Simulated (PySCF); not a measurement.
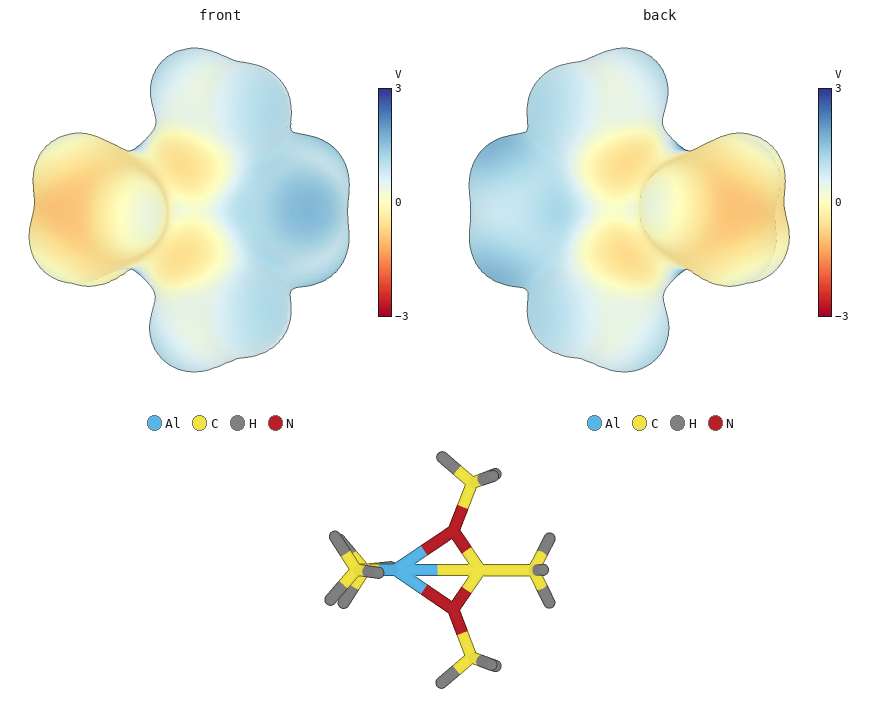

Figure. C6H15AlN2 (AlMe2(amdMe)). The molecular electrostatic potential painted on the density surface at 0.004 e/bohr³, seen from the front and from behind; red is negative and blue positive. The bare structure is drawn below in the same view.

Geometry: PBE0-D3(BJ)/def2-SVP.

The calculation used CAM-B3LYP/def2-SVPD, SCF density, gas phase in PySCF.

```yaml
atoms:
  - { symbol: Al, position_ang: [1.0558, -0.0051, 0.7388] }
  - { symbol: C, position_ang: [0.9246, -0.0324, 2.7015] }
  - { symbol: H, position_ang: [-0.1187, 0.0370, 3.0514] }
  - { symbol: H, position_ang: [1.4825, 0.8003, 3.1640] }
  - { symbol: H, position_ang: [1.3492, -0.9610, 3.1218] }
  - { symbol: C, position_ang: [2.8153, 0.0031, -0.1432] }
  - { symbol: H, position_ang: [2.7329, -0.0647, -1.2408] }
  - { symbol: H, position_ang: [3.4466, -0.8386, 0.1909] }
  - { symbol: H, position_ang: [3.3811, 0.9235, 0.0845] }
  - { symbol: N, position_ang: [-0.2878, 1.0999, -0.1587] }
  - { symbol: C, position_ang: [-0.7081, 2.4366, -0.4497] }
  - { symbol: C, position_ang: [-0.9088, 0.0068, -0.5891] }
  - { symbol: C, position_ang: [-2.1277, 0.0163, -1.4554] }
  - { symbol: N, position_ang: [-0.2915, -1.0943, -0.1759] }
  - { symbol: C, position_ang: [-0.7088, -2.4252, -0.4963] }
  - { symbol: H, position_ang: [-0.7555, 2.6476, -1.5341] }
  - { symbol: H, position_ang: [0.0104, 3.1459, -0.0159] }
  - { symbol: H, position_ang: [-1.6985, 2.6809, -0.0208] }
  - { symbol: H, position_ang: [-1.8269, 0.0437, -2.5155] }
  - { symbol: H, position_ang: [-2.7472, 0.9014, -1.2609] }
  - { symbol: H, position_ang: [-2.7332, -0.8863, -1.3021] }
  - { symbol: H, position_ang: [-0.0032, -3.1430, -0.0554] }
  - { symbol: H, position_ang: [-0.7304, -2.6207, -1.5845] }
  - { symbol: H, position_ang: [-1.7099, -2.6723, -0.0948] }
```

Where is the surface potential most negative and most positive?

Answer. The most negative region (about −0.9 V) lies over C2 and C6, the most positive (about +2.4 V) over Al1.

The TDDFT CAM-B3LYP/def2-SVPD run behind this (24 atoms in its input) took 89 s on 2 threads of Intel Xeon Platinum 8488C, with a peak memory of 2.1 GiB. The host was shared with other jobs, which can slow a run.
